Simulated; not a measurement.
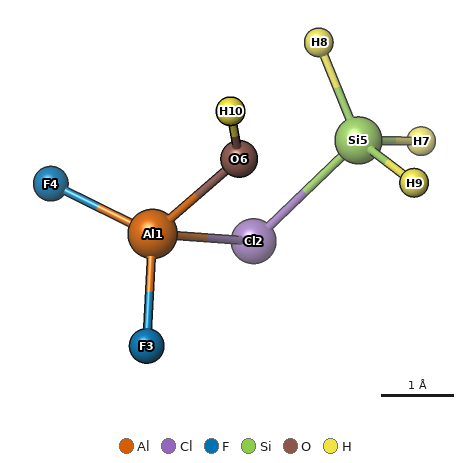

**Figure 1.** The starting structure (ball-and-stick view, seen at a tilt; atoms are numbered from 1 in the order of the input). Sticks mark near contacts. Bond lengths as drawn: Al–Cl 2.36 Å, Al–F 1.66 Å, Al–O 1.73 Å, Cl–Si 2.19 Å, H–O 0.96 Å and H–Si 1.48 to 1.50 Å.

**AlSiH₄ClOF₂: molecular dynamics (part 1 of 4)**

AlSiH₄ClOF₂, computed with RKS PBE0/def2-SVP.

It belongs to a series of runs on one base structure; here: dynamics from the highest image of the converged band. Figures and captions count atoms from 1; the log counts them from 0 in places.

The input:
```yaml
crystal:
  periodic: [false, false, false]
  atoms:
    - { symbol: Al, position_ang: [-1.319339, -0.50716, -0.983404] }
    - { symbol: Cl, position_ang: [0.695169, 0.642993, -1.440938] }
    - { symbol: F, position_ang: [-1.266419, -1.852783, -1.952536] }
    - { symbol: F, position_ang: [-2.554403, 0.57014, -1.253162] }
    - { symbol: Si, position_ang: [1.395189, 0.573339, 0.62898] }
    - { symbol: O, position_ang: [-0.717979, -0.635592, 0.637552] }
    - { symbol: H, position_ang: [2.64826, 1.347035, 0.36793] }
    - { symbol: H, position_ang: [0.556764, 1.401162, 1.524708] }
    - { symbol: H, position_ang: [1.793908, -0.792487, 1.03021] }
    - { symbol: H, position_ang: [-1.231053, -0.746649, 1.440659] }
basis:
  gaussian: { orbitals: def2-SVP }
hamiltonian:
  xc: pbe0
md:
  timestep: 0.5
  n_steps: 200
  ensemble: nve
  temperature: 100.0
  initial_velocities: maxwell_boltzmann
  seed: 4033
```

Launch command:
```bash
dft run input.yaml --threads 2 --pin off --max-ram 3072MiB --backend cpu --events-out ev --progress --plain --runs-dir out
```

The program's output:
```
Engine: dft, aarch64-unknown-linux-gnu
Functional definition: PBE0
  parameter a = 0.25
  parameter kappa = 0.804
  parameter beta = 0.06672455060314922
  exchange = (1 - a)*pbe_x(kappa = kappa, mu = beta*pi^2/3) + a*exact_x
  correlation = pbe_c(beta = beta)
1143 factors; integrals over basis functions are off by at most 4.2e-4 eV
mean field evaluation 1: about -34510.5846 eV, gradient 6.6e1 eV
mean field evaluation 2: about -34500.8217 eV, gradient 1.0e2 eV
mean field evaluation 4: about -34517.6080 eV, gradient 3.9e0 eV
mean field evaluation 8: about -34517.6541 eV, gradient 8.2e-2 eV
mean field evaluation 16: about -34517.6541 eV, gradient 1.7e-5 eV
mean field -34517.65410889 eV, -1268.5003915954 hartree, gradient 1.7e-5 eV, S^2 0.000000; 0 other end points of the search recorded, 0 dependent functions left out
the calculation of the forces begins
reference -34517.65414232 eV, -1268.5003928239 hartree; 37, 37 occupied and 79, 79 virtual orbitals, 1143 factors
md step     0: t =     0.00 fs  T =   100.0 K  F+E_penalty+E_count = -34517.65410889 eV  E_kin = 0.103408 eV  conserved = -34517.55070089 eV  (27 SCF iters)
these checks for a lower state are left out or cut short: starts, cluster_reference, orbital_swaps, neighbouring_geometries, increment
1143 factors; integrals over basis functions are off by at most 4.2e-4 eV
mean field -34517.65278226 eV, -1268.5003428425 hartree, gradient 1.8e-5 eV, S^2 0.000000; 0 other end points of the search recorded, 0 dependent functions left out
the calculation of the forces begins
reference -34517.65281568 eV, -1268.5003440708 hartree; 37, 37 occupied and 79, 79 virtual orbitals, 1143 factors
md step     1: t =     0.50 fs  T =    98.7 K  F+E_penalty+E_count = -34517.65278226 eV  E_kin = 0.102091 eV  conserved = -34517.55069155 eV  (24 SCF iters)
[... from here on the SCF iterations and repeated set-up lines of each step are left out, up to the last step ...]
md step     2: t =     1.00 fs  T =    95.1 K  F+E_penalty+E_count = -34517.64903186 eV  E_kin = 0.098382 eV  conserved = -34517.55064973 eV  (24 SCF iters)
md step     3: t =     1.50 fs  T =    89.9 K  F+E_penalty+E_count = -34517.64354146 eV  E_kin = 0.092955 eV  conserved = -34517.55058599 eV  (24 SCF iters)
md step     4: t =     2.00 fs  T =    84.0 K  F+E_penalty+E_count = -34517.63733470 eV  E_kin = 0.086818 eV  conserved = -34517.55051634 eV  (24 SCF iters)
md step     5: t =     2.50 fs  T =    78.4 K  F+E_penalty+E_count = -34517.63151970 eV  E_kin = 0.081062 eV  conserved = -34517.55045816 eV  (24 SCF iters)
md step     6: t =     3.00 fs  T =    74.1 K  F+E_penalty+E_count = -34517.62701674 eV  E_kin = 0.076592 eV  conserved = -34517.55042488 eV  (24 SCF iters)
md step     7: t =     3.50 fs  T =    71.5 K  F+E_penalty+E_count = -34517.62435039 eV  E_kin = 0.073928 eV  conserved = -34517.55042203 eV  (24 SCF iters)
md step     8: t =     4.00 fs  T =    70.7 K  F+E_penalty+E_count = -34517.62356529 eV  E_kin = 0.073119 eV  conserved = -34517.55044619 eV  (24 SCF iters)
md step     9: t =     4.50 fs  T =    71.4 K  F+E_penalty+E_count = -34517.62428079 eV  E_kin = 0.073794 eV  conserved = -34517.55048704 eV  (24 SCF iters)
md step    10: t =     5.00 fs  T =    72.8 K  F+E_penalty+E_count = -34517.62584912 eV  E_kin = 0.075317 eV  conserved = -34517.55053244 eV  (24 SCF iters)
md step    11: t =     5.50 fs  T =    74.4 K  F+E_penalty+E_count = -34517.62754328 eV  E_kin = 0.076971 eV  conserved = -34517.55057278 eV  (24 SCF iters)
md step    12: t =     6.00 fs  T =    75.5 K  F+E_penalty+E_count = -34517.62870578 eV  E_kin = 0.078103 eV  conserved = -34517.55060313 eV  (24 SCF iters)
md step    13: t =     6.50 fs  T =    75.6 K  F+E_penalty+E_count = -34517.62882795 eV  E_kin = 0.078206 eV  conserved = -34517.55062242 eV  (24 SCF iters)
md step    14: t =     7.00 fs  T =    74.4 K  F+E_penalty+E_count = -34517.62757808 eV  E_kin = 0.076949 eV  conserved = -34517.55062923 eV  (24 SCF iters)
md step    15: t =     7.50 fs  T =    71.8 K  F+E_penalty+E_count = -34517.62482545 eV  E_kin = 0.074204 eV  conserved = -34517.55062136 eV  (24 SCF iters)
md step    16: t =     8.00 fs  T =    67.8 K  F+E_penalty+E_count = -34517.62067812 eV  E_kin = 0.070082 eV  conserved = -34517.55059657 eV  (24 SCF iters)
md step    17: t =     8.50 fs  T =    62.8 K  F+E_penalty+E_count = -34517.61551771 eV  E_kin = 0.064961 eV  conserved = -34517.55055623 eV  (24 SCF iters)
md step    18: t =     9.00 fs  T =    57.5 K  F+E_penalty+E_count = -34517.60998334 eV  E_kin = 0.059479 eV  conserved = -34517.55050482 eV  (24 SCF iters)
md step    19: t =     9.50 fs  T =    52.6 K  F+E_penalty+E_count = -34517.60488356 eV  E_kin = 0.054430 eV  conserved = -34517.55045329 eV  (24 SCF iters)
md step    20: t =    10.00 fs  T =    48.9 K  F+E_penalty+E_count = -34517.60103155 eV  E_kin = 0.050618 eV  conserved = -34517.55041335 eV  (24 SCF iters)
md step    21: t =    10.50 fs  T =    47.1 K  F+E_penalty+E_count = -34517.59905874 eV  E_kin = 0.048664 eV  conserved = -34517.55039469 eV  (24 SCF iters)
md step    22: t =    11.00 fs  T =    47.2 K  F+E_penalty+E_count = -34517.59926065 eV  E_kin = 0.048859 eV  conserved = -34517.55040181 eV  (28 SCF iters)
md step    23: t =    11.50 fs  T =    49.4 K  F+E_penalty+E_count = -34517.60152472 eV  E_kin = 0.051092 eV  conserved = -34517.55043276 eV  (23 SCF iters)
md step    24: t =    12.00 fs  T =    53.1 K  F+E_penalty+E_count = -34517.60536131 eV  E_kin = 0.054882 eV  conserved = -34517.55047980 eV  (23 SCF iters)
md step    25: t =    12.50 fs  T =    57.5 K  F+E_penalty+E_count = -34517.61002609 eV  E_kin = 0.059494 eV  conserved = -34517.55053225 eV  (24 SCF iters)
md step    26: t =    13.00 fs  T =    62.0 K  F+E_penalty+E_count = -34517.61469191 eV  E_kin = 0.064113 eV  conserved = -34517.55057940 eV  (23 SCF iters)
md step    27: t =    13.50 fs  T =    65.8 K  F+E_penalty+E_count = -34517.61861479 eV  E_kin = 0.068001 eV  conserved = -34517.55061385 eV  (24 SCF iters)
md step    28: t =    14.00 fs  T =    68.3 K  F+E_penalty+E_count = -34517.62124686 eV  E_kin = 0.070612 eV  conserved = -34517.55063453 eV  (24 SCF iters)
md step    29: t =    14.50 fs  T =    69.3 K  F+E_penalty+E_count = -34517.62227123 eV  E_kin = 0.071630 eV  conserved = -34517.55064164 eV  (24 SCF iters)
md step    30: t =    15.00 fs  T =    68.6 K  F+E_penalty+E_count = -34517.62159321 eV  E_kin = 0.070957 eV  conserved = -34517.55063614 eV  (24 SCF iters)
md step    31: t =    15.50 fs  T =    66.4 K  F+E_penalty+E_count = -34517.61932344 eV  E_kin = 0.068706 eV  conserved = -34517.55061729 eV  (24 SCF iters)
md step    32: t =    16.00 fs  T =    63.1 K  F+E_penalty+E_count = -34517.61578458 eV  E_kin = 0.065201 eV  conserved = -34517.55058394 eV  (24 SCF iters)
md step    33: t =    16.50 fs  T =    59.0 K  F+E_penalty+E_count = -34517.61152446 eV  E_kin = 0.060987 eV  conserved = -34517.55053757 eV  (24 SCF iters)
md step    34: t =    17.00 fs  T =    54.9 K  F+E_penalty+E_count = -34517.60728626 eV  E_kin = 0.056801 eV  conserved = -34517.55048560 eV  (23 SCF iters)
md step    35: t =    17.50 fs  T =    51.7 K  F+E_penalty+E_count = -34517.60389168 eV  E_kin = 0.053451 eV  conserved = -34517.55044078 eV  (23 SCF iters)
md step    36: t =    18.00 fs  T =    49.9 K  F+E_penalty+E_count = -34517.60204401 eV  E_kin = 0.051627 eV  conserved = -34517.55041712 eV  (23 SCF iters)
md step    37: t =    18.50 fs  T =    50.0 K  F+E_penalty+E_count = -34517.60211270 eV  E_kin = 0.051689 eV  conserved = -34517.55042415 eV  (24 SCF iters)
md step    38: t =    19.00 fs  T =    51.8 K  F+E_penalty+E_count = -34517.60398664 eV  E_kin = 0.053524 eV  conserved = -34517.55046246 eV  (24 SCF iters)
md step    39: t =    19.50 fs  T =    54.7 K  F+E_penalty+E_count = -34517.60706356 eV  E_kin = 0.056541 eV  conserved = -34517.55052290 eV  (24 SCF iters)
md step    40: t =    20.00 fs  T =    57.8 K  F+E_penalty+E_count = -34517.61039074 eV  E_kin = 0.059801 eV  conserved = -34517.55058925 eV  (23 SCF iters)
md step    41: t =    20.50 fs  T =    60.2 K  F+E_penalty+E_count = -34517.61291691 eV  E_kin = 0.062274 eV  conserved = -34517.55064333 eV  (24 SCF iters)
md step    42: t =    21.00 fs  T =    61.0 K  F+E_penalty+E_count = -34517.61377724 eV  E_kin = 0.063107 eV  conserved = -34517.55067071 eV  (23 SCF iters)
md step    43: t =    21.50 fs  T =    59.8 K  F+E_penalty+E_count = -34517.61252200 eV  E_kin = 0.061857 eV  conserved = -34517.55066486 eV  (24 SCF iters)
md step    44: t =    22.00 fs  T =    56.7 K  F+E_penalty+E_count = -34517.60921957 eV  E_kin = 0.058590 eV  conserved = -34517.55062953 eV  (23 SCF iters)
md step    45: t =    22.50 fs  T =    52.1 K  F+E_penalty+E_count = -34517.60440261 eV  E_kin = 0.053826 eV  conserved = -34517.55057658 eV  (24 SCF iters)
md step    46: t =    23.00 fs  T =    46.8 K  F+E_penalty+E_count = -34517.59888624 eV  E_kin = 0.048364 eV  conserved = -34517.55052193 eV  (28 SCF iters)
md step    47: t =    23.50 fs  T =    41.6 K  F+E_penalty+E_count = -34517.59352952 eV  E_kin = 0.043053 eV  conserved = -34517.55047691 eV  (24 SCF iters)
md step    48: t =    24.00 fs  T =    37.3 K  F+E_penalty+E_count = -34517.58904232 eV  E_kin = 0.038594 eV  conserved = -34517.55044795 eV  (24 SCF iters)
md step    49: t =    24.50 fs  T =    34.3 K  F+E_penalty+E_count = -34517.58588771 eV  E_kin = 0.035454 eV  conserved = -34517.55043404 eV  (24 SCF iters)
md step    50: t =    25.00 fs  T =    32.7 K  F+E_penalty+E_count = -34517.58429203 eV  E_kin = 0.033861 eV  conserved = -34517.55043111 eV  (24 SCF iters)
md step    51: t =    25.50 fs  T =    32.8 K  F+E_penalty+E_count = -34517.58430672 eV  E_kin = 0.033871 eV  conserved = -34517.55043544 eV  (24 SCF iters)
md step    52: t =    26.00 fs  T =    34.2 K  F+E_penalty+E_count = -34517.58586162 eV  E_kin = 0.035415 eV  conserved = -34517.55044680 eV  (24 SCF iters)
md step    53: t =    26.50 fs  T =    37.0 K  F+E_penalty+E_count = -34517.58877093 eV  E_kin = 0.038303 eV  conserved = -34517.55046743 eV  (24 SCF iters)
md step    54: t =    27.00 fs  T =    40.8 K  F+E_penalty+E_count = -34517.59270128 eV  E_kin = 0.042202 eV  conserved = -34517.55049957 eV  (24 SCF iters)
md step    55: t =    27.50 fs  T =    45.1 K  F+E_penalty+E_count = -34517.59714008 eV  E_kin = 0.046598 eV  conserved = -34517.55054188 eV  (23 SCF iters)
md step    56: t =    28.00 fs  T =    49.1 K  F+E_penalty+E_count = -34517.60141346 eV  E_kin = 0.050824 eV  conserved = -34517.55058982 eV  (24 SCF iters)
md step    57: t =    28.50 fs  T =    52.4 K  F+E_penalty+E_count = -34517.60477356 eV  E_kin = 0.054141 eV  conserved = -34517.55063265 eV  (24 SCF iters)
md step    58: t =    29.00 fs  T =    54.1 K  F+E_penalty+E_count = -34517.60656164 eV  E_kin = 0.055904 eV  conserved = -34517.55065803 eV  (24 SCF iters)
md step    59: t =    29.50 fs  T =    53.9 K  F+E_penalty+E_count = -34517.60639959 eV  E_kin = 0.055744 eV  conserved = -34517.55065573 eV  (24 SCF iters)
md step    60: t =    30.00 fs  T =    52.0 K  F+E_penalty+E_count = -34517.60434527 eV  E_kin = 0.053723 eV  conserved = -34517.55062239 eV  (24 SCF iters)
md step    61: t =    30.50 fs  T =    48.7 K  F+E_penalty+E_count = -34517.60093926 eV  E_kin = 0.050375 eV  conserved = -34517.55056468 eV  (24 SCF iters)
md step    62: t =    31.00 fs  T =    45.1 K  F+E_penalty+E_count = -34517.59709780 eV  E_kin = 0.046600 eV  conserved = -34517.55049818 eV  (23 SCF iters)
md step    63: t =    31.50 fs  T =    42.0 K  F+E_penalty+E_count = -34517.59386749 eV  E_kin = 0.043425 eV  conserved = -34517.55044254 eV  (24 SCF iters)
md step    64: t =    32.00 fs  T =    40.3 K  F+E_penalty+E_count = -34517.59212063 eV  E_kin = 0.041707 eV  conserved = -34517.55041395 eV  (24 SCF iters)
md step    65: t =    32.50 fs  T =    40.5 K  F+E_penalty+E_count = -34517.59230592 eV  E_kin = 0.041887 eV  conserved = -34517.55041901 eV  (24 SCF iters)
md step    66: t =    33.00 fs  T =    42.4 K  F+E_penalty+E_count = -34517.59434669 eV  E_kin = 0.043894 eV  conserved = -34517.55045308 eV  (23 SCF iters)
md step    67: t =    33.50 fs  T =    45.7 K  F+E_penalty+E_count = -34517.59771163 eV  E_kin = 0.047208 eV  conserved = -34517.55050361 eV  (24 SCF iters)
md step    68: t =    34.00 fs  T =    49.4 K  F+E_penalty+E_count = -34517.60160798 eV  E_kin = 0.051052 eV  conserved = -34517.55055588 eV  (23 SCF iters)
md step    69: t =    34.50 fs  T =    52.8 K  F+E_penalty+E_count = -34517.60520919 eV  E_kin = 0.054611 eV  conserved = -34517.55059824 eV  (24 SCF iters)
md step    70: t =    35.00 fs  T =    55.3 K  F+E_penalty+E_count = -34517.60783706 eV  E_kin = 0.057213 eV  conserved = -34517.55062452 eV  (28 SCF iters)
md step    71: t =    35.50 fs  T =    56.5 K  F+E_penalty+E_count = -34517.60905893 eV  E_kin = 0.058425 eV  conserved = -34517.55063407 eV  (24 SCF iters)
md step    72: t =    36.00 fs  T =    56.2 K  F+E_penalty+E_count = -34517.60870264 eV  E_kin = 0.058074 eV  conserved = -34517.55062913 eV  (24 SCF iters)
md step    73: t =    36.50 fs  T =    54.4 K  F+E_penalty+E_count = -34517.60682341 eV  E_kin = 0.056211 eV  conserved = -34517.55061286 eV  (24 SCF iters)
md step    74: t =    37.00 fs  T =    51.3 K  F+E_penalty+E_count = -34517.60365936 eV  E_kin = 0.053072 eV  conserved = -34517.55058736 eV  (24 SCF iters)
md step    75: t =    37.50 fs  T =    47.4 K  F+E_penalty+E_count = -34517.59960152 eV  E_kin = 0.049048 eV  conserved = -34517.55055397 eV  (23 SCF iters)
md step    76: t =    38.00 fs  T =    43.2 K  F+E_penalty+E_count = -34517.59517639 eV  E_kin = 0.044663 eV  conserved = -34517.55051342 eV  (23 SCF iters)
md step    77: t =    38.50 fs  T =    39.2 K  F+E_penalty+E_count = -34517.59102224 eV  E_kin = 0.040552 eV  conserved = -34517.55047017 eV  (23 SCF iters)
md step    78: t =    39.00 fs  T =    36.2 K  F+E_penalty+E_count = -34517.58782088 eV  E_kin = 0.037389 eV  conserved = -34517.55043169 eV  (24 SCF iters)
md step    79: t =    39.50 fs  T =    34.6 K  F+E_penalty+E_count = -34517.58617700 eV  E_kin = 0.035769 eV  conserved = -34517.55040768 eV  (24 SCF iters)
md step    80: t =    40.00 fs  T =    34.9 K  F+E_penalty+E_count = -34517.58646589 eV  E_kin = 0.036060 eV  conserved = -34517.55040619 eV  (24 SCF iters)
md step    81: t =    40.50 fs  T =    37.0 K  F+E_penalty+E_count = -34517.58870861 eV  E_kin = 0.038279 eV  conserved = -34517.55042957 eV  (24 SCF iters)
md step    82: t =    41.00 fs  T =    40.7 K  F+E_penalty+E_count = -34517.59253798 eV  E_kin = 0.042066 eV  conserved = -34517.55047235 eV  (23 SCF iters)
md step    83: t =    41.50 fs  T =    45.2 K  F+E_penalty+E_count = -34517.59728308 eV  E_kin = 0.046759 eV  conserved = -34517.55052361 eV  (24 SCF iters)
md step    84: t =    42.00 fs  T =    49.9 K  F+E_penalty+E_count = -34517.60214126 eV  E_kin = 0.051570 eV  conserved = -34517.55057130 eV  (23 SCF iters)
md step    85: t =    42.50 fs  T =    53.9 K  F+E_penalty+E_count = -34517.60636933 eV  E_kin = 0.055764 eV  conserved = -34517.55060538 eV  (24 SCF iters)
md step    86: t =    43.00 fs  T =    56.9 K  F+E_penalty+E_count = -34517.60943332 eV  E_kin = 0.058810 eV  conserved = -34517.55062295 eV  (24 SCF iters)
md step    87: t =    43.50 fs  T =    58.5 K  F+E_penalty+E_count = -34517.61107364 eV  E_kin = 0.060450 eV  conserved = -34517.55062321 eV  (24 SCF iters)
md step    88: t =    44.00 fs  T =    58.7 K  F+E_penalty+E_count = -34517.61130807 eV  E_kin = 0.060699 eV  conserved = -34517.55060875 eV  (23 SCF iters)
md step    89: t =    44.50 fs  T =    57.8 K  F+E_penalty+E_count = -34517.61038937 eV  E_kin = 0.059807 eV  conserved = -34517.55058276 eV  (24 SCF iters)
md step    90: t =    45.00 fs  T =    56.3 K  F+E_penalty+E_count = -34517.60874962 eV  E_kin = 0.058201 eV  conserved = -34517.55054890 eV  (24 SCF iters)
md step    91: t =    45.50 fs  T =    54.6 K  F+E_penalty+E_count = -34517.60694065 eV  E_kin = 0.056430 eV  conserved = -34517.55051102 eV  (24 SCF iters)
md step    92: t =    46.00 fs  T =    53.3 K  F+E_penalty+E_count = -34517.60556958 eV  E_kin = 0.055095 eV  conserved = -34517.55047427 eV  (24 SCF iters)
md step    93: t =    46.50 fs  T =    53.0 K  F+E_penalty+E_count = -34517.60521821 eV  E_kin = 0.054773 eV  conserved = -34517.55044520 eV  (24 SCF iters)
md step    94: t =    47.00 fs  T =    54.1 K  F+E_penalty+E_count = -34517.60634124 eV  E_kin = 0.055910 eV  conserved = -34517.55043132 eV  (28 SCF iters)
md step    95: t =    47.50 fs  T =    56.8 K  F+E_penalty+E_count = -34517.60915088 eV  E_kin = 0.058712 eV  conserved = -34517.55043922 eV  (24 SCF iters)
md step    96: t =    48.00 fs  T =    61.0 K  F+E_penalty+E_count = -34517.61351560 eV  E_kin = 0.063044 eV  conserved = -34517.55047172 eV  (24 SCF iters)
md step    97: t =    48.50 fs  T =    66.1 K  F+E_penalty+E_count = -34517.61891805 eV  E_kin = 0.068393 eV  conserved = -34517.55052500 eV  (23 SCF iters)
md step    98: t =    49.00 fs  T =    71.5 K  F+E_penalty+E_count = -34517.62451529 eV  E_kin = 0.073927 eV  conserved = -34517.55058785 eV  (23 SCF iters)
md step    99: t =    49.50 fs  T =    76.1 K  F+E_penalty+E_count = -34517.62931420 eV  E_kin = 0.078670 eV  conserved = -34517.55064407 eV  (24 SCF iters)
md step   100: t =    50.00 fs  T =    79.1 K  F+E_penalty+E_count = -34517.63242280 eV  E_kin = 0.081745 eV  conserved = -34517.55067819 eV  (23 SCF iters)
md step   101: t =    50.50 fs  T =    79.9 K  F+E_penalty+E_count = -34517.63329275 eV  E_kin = 0.082612 eV  conserved = -34517.55068090 eV  (23 SCF iters)
md step   102: t =    51.00 fs  T =    78.5 K  F+E_penalty+E_count = -34517.63186488 eV  E_kin = 0.081212 eV  conserved = -34517.55065271 eV  (24 SCF iters)
md step   103: t =    51.50 fs  T =    75.4 K  F+E_penalty+E_count = -34517.62856552 eV  E_kin = 0.077963 eV  conserved = -34517.55060285 eV  (24 SCF iters)
md step   104: t =    52.00 fs  T =    71.2 K  F+E_penalty+E_count = -34517.62416611 eV  E_kin = 0.073620 eV  conserved = -34517.55054619 eV  (24 SCF iters)
```

Cost: the PBE0/def2-SVP dynamics run behind this (10 atoms in its input) took 9.8 min on 2 threads of Arm Neoverse V2, with a peak memory of 0.27 GiB. The host was shared, so the time is rough. The program was a development build.
